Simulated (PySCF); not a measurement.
Input

```
{"job": {"kind": "nmr", "xc": "PBE0", "basis": "pcSseg-1"}, "charge": 0, "multiplicity": 1}
N      3.594161    -1.156934     1.307414
C      2.711822    -0.935929     0.610580
Si     1.310712    -0.497558    -0.538189
Si     0.447586     1.655342    -0.451602
C     -1.241849     1.058320     0.228789
C     -1.487670    -0.399157    -0.174261
C     -0.303508    -1.290150     0.191857
F     -0.200661    -1.344457     1.578477
H      1.637019    -1.202113    -1.787053
H      1.077243     2.627756     0.442764
H      0.275919     2.270949    -1.774360
H     -2.073060     1.675683    -0.112197
H     -1.235156     1.117218     1.319002
H     -2.388863    -0.773856     0.319878
H     -1.641240    -0.473528    -1.254382
H     -0.490055    -2.322643    -0.122889
```

Launched as:

```sh
OMP_NUM_THREADS=1 python probes_run.py task.json out
```

Geometry: GFN2-xTB.

Theory: PBE0/pcSseg-1, SCF density, gas phase, non-relativistic (PySCF).

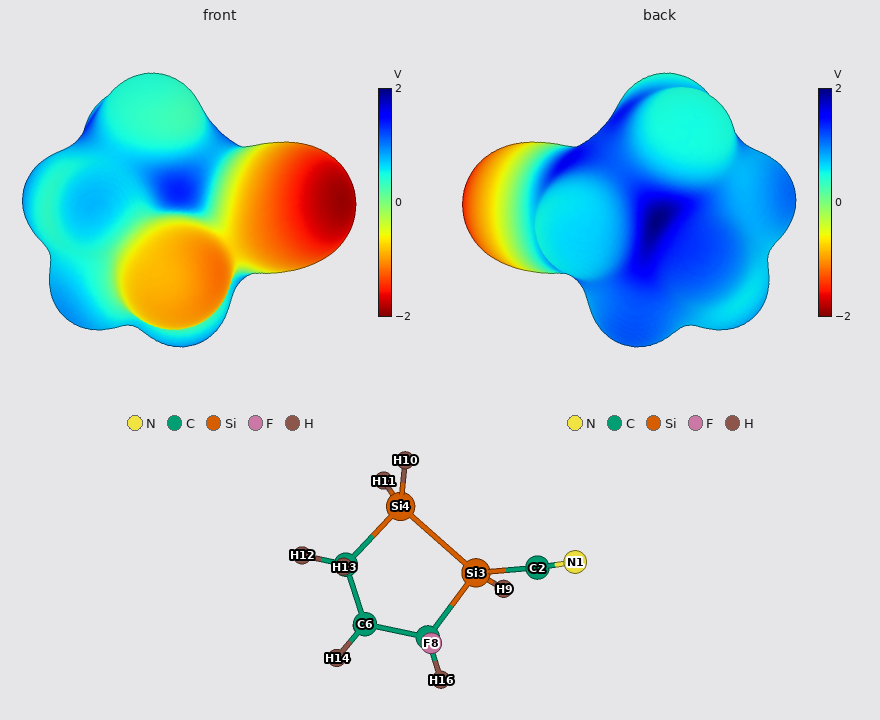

C₄H₈FNSi₂. The electrostatic potential painted on the density surface at 0.002 e/bohr³, seen from the front and from behind; the colour scale runs from red (negative) to blue (positive). The bare structure is drawn below in the same view.

> Describe the electrostatic potential map.

The most negative region (about −1.9 V) lies over N1, the most positive (about +1.9 V) over Si3 and Si4. N1 is a likely acceptor of a hydrogen bond.

Run time: the PBE0/pcSseg-1 NMR shielding run behind this (16 atoms in its input) took 74 s on one thread of Arm Neoverse V1, with a peak memory of 0.77 GiB. The host was shared with other jobs.
